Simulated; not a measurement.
A series of calculations on AlH2Cl

Part 1: Relaxation

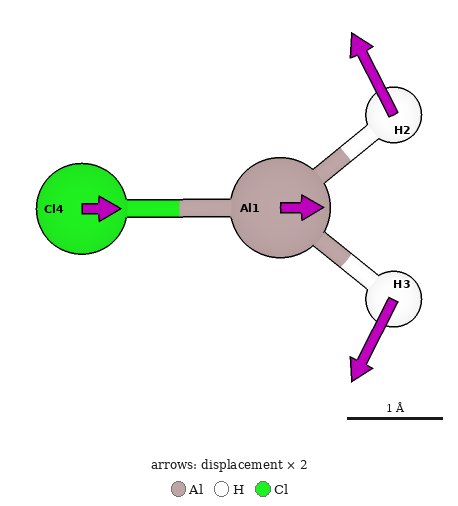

A relaxation of AlH₂Cl. The starting structure is drawn; purple arrows show the displacements, 2 times their true length. The two geometries are superimposed by the best rigid fit.

A ball-and-stick model, seen at a tilt.

The run was meant to prepare an end point of a later path (reaction) calculation, from a guessed geometry; whether the relaxed structure still is that end point isn't judged here.

Level of theory: RKS PBE/def2-SVP. (no spin polarisation; force threshold 0.03 eV/Å; at most 50 steps)

> Atoms of which element are displaced furthest, and by how much?

Hydrogen: up to 0.49 Å, against 0.24 Å for aluminium.

> Describe the change and its energy.

The largest moves after the best rigid fit, 0.49 Å, are those of H2 and H3. By element the largest moves are H 0.49 Å, Al 0.24 Å, Cl 0.21 Å. Near-neighbour distances that change, for instance: Al1–H2 1.543 → 1.593 Å, Al1–Cl4 2.098 → 2.121 Å. Bond angles that change, for instance: H2–Al1–H3 78.0° → 124.8°, H2–Al1–Cl4 141.0° → 117.6°. Over 4 accepted moves (5 points after the start) the energy falls by 25.8 kcal/mol. The largest force component goes from 2 to 0.021 eV/Å. The line search rejected the trial step at point 4 of the run, counted from 0. Cost: 6.1 s on 1 thread of Arm Neoverse V1, on a shared host, peak memory 0.1 GiB.

Part 2: Relaxation

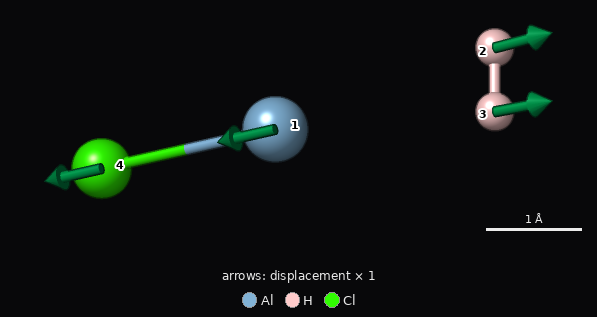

A relaxation of AlH$_{2}$Cl. The starting structure is drawn; green arrows show the displacements, at their true length. The two geometries are superimposed by the best rigid fit.

The picture is a ball-and-stick view, seen at a tilt.

The run was meant to prepare an end point of a later path (reaction) calculation, from a guessed geometry; whether the relaxed structure still is that end point isn't judged here.

All numbers below come from an electronic-structure code, RKS PBE/def2-SVP. (no spin polarisation; force threshold 0.03 eV/Å; at most 50 steps)

What happened in the run?

The largest moves after the best rigid fit, 0.74 Å, are those of Al1, H2 and H3. By element the largest moves are Al 0.74 Å, H 0.73 Å, Cl 0.73 Å. Among the contacts that change: H2–H3 0.719 → 0.768 Å, Al1–Cl4 2.173 → 2.162 Å. Over 8 geometry steps the energy falls by 6.55 kcal/mol. The largest force component goes from 1.7 to 0.005 eV/Å. The run took 8.2 s on 1 thread of Arm Neoverse V1, on a shared host, peak memory 0.099 GiB.

Limits of the set-up: the start holds two separate molecules, 2.8 Å apart at their closest, whose relative position is a soft coordinate and is computed without a dispersion correction.

Part 3: Path

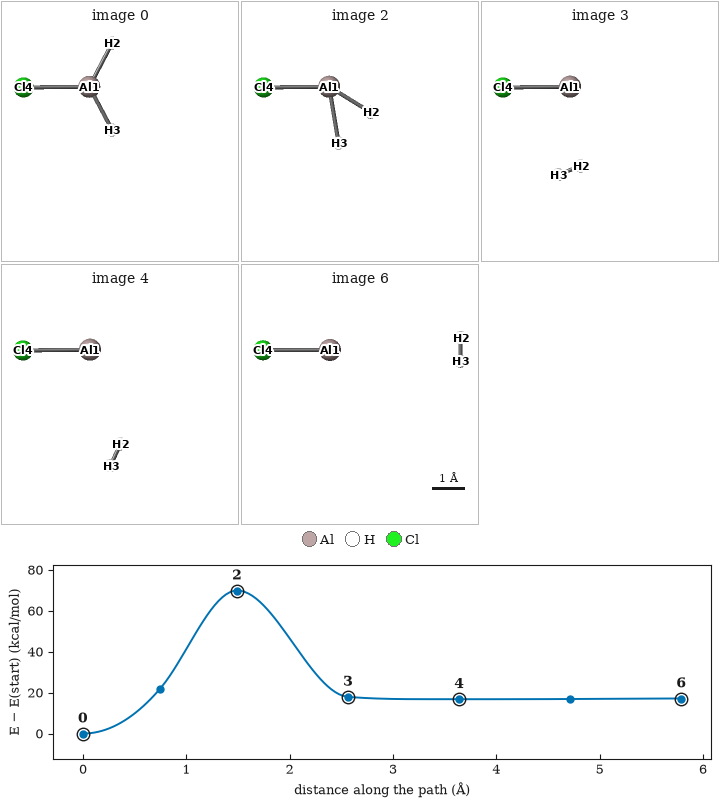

NEB run on AlH2Cl. Images are numbered from 0 (start) to 6 (end). The picture is a ball-and-stick view, seen face on.

Method: RKS PBE/def2-SVP. Run with 5 movable images; climbing image; force threshold 0.05 eV/Å; iteration limit 60; starting path through a guess of the saddle point.

Question: Describe the mechanism and the energy profile.

Answer: Breaking: Al1–H2 (1.59 → 1.58 at the top → 4.23 Å), Al1–H3 (1.59 → 1.85 at the top → 4.23 Å). Forming: H2–H3 (2.82 → 1.43 at the top → 0.77 Å). The energy climbs by 69.9 kcal/mol to image 2 and then falls by 52.8 kcal/mol, so the end point sits at +17.1 kcal/mol. The band converged in 21 iterations. The largest component of the band force went from 3.2 to 0.047 eV/Å. The climbing image converged on the top of the path. Its vibrational analysis gives one imaginary mode (1341i cm⁻¹), as a transition state must have.

Cost: 82 s on 1 thread of Arm Neoverse V1, on a shared host, peak memory 0.091 GiB.
